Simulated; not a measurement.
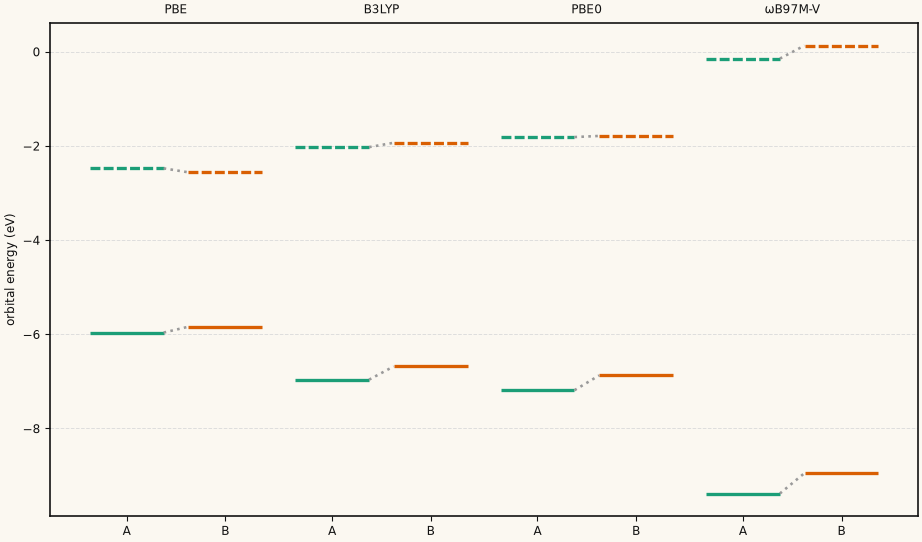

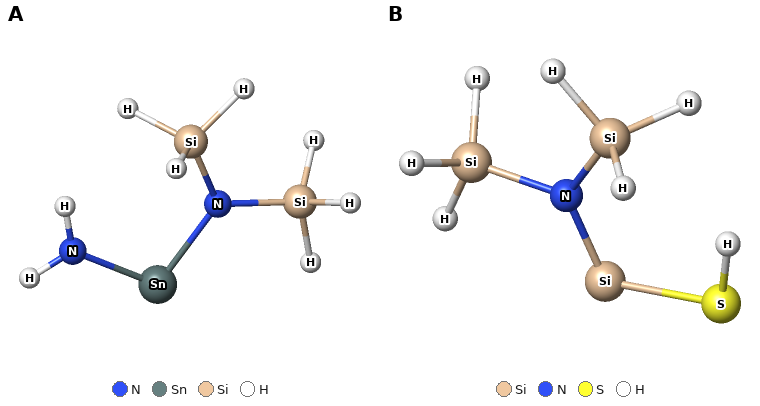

One change: A, SnSi₂N₂H₈ (SMILES [NH2][Sn][N]([SiH3])[SiH3]), becomes B, Si₃NH₇S (SMILES [SiH3]N([SiH3])[Si]S). SnNH₂ (bound through Sn) on N is replaced by SiHS (bound through Si). HOMO (solid) and LUMO (dashed) computed in def2-TZVPP at PBE0-D4/def2-TZVP geometries, both minima by their frequencies, gas phase. Empty levels above zero depend strongly on the basis.

**What does the change do to HOMO and LUMO?**

PBE: the HOMO rises by 0.12 eV, the LUMO falls by 0.08 eV, and the separation goes from 3.49 to 3.28 eV. B3LYP: the HOMO rises by 0.28 eV, the LUMO rises by 0.09 eV, and the separation goes from 4.94 to 4.75 eV. PBE0: the HOMO rises by 0.31 eV, the LUMO rises by 0.02 eV, and the separation goes from 5.37 to 5.08 eV. ωB97M-V: the HOMO rises by 0.43 eV, the LUMO rises by 0.28 eV, and the separation goes from 9.23 to 9.08 eV.

**Do the functionals agree on the effect?**

Not on every direction; the HOMO shift lies between 0.12 and 0.43 eV and the LUMO shift between −0.08 and 0.28 eV, while the separations themselves differ by up to 5.8 eV between functionals.

Caveats: core potentials past krypton; spin-orbit coupling is left out, and with Sn it can shift these values; one conformer of each flexible molecule.
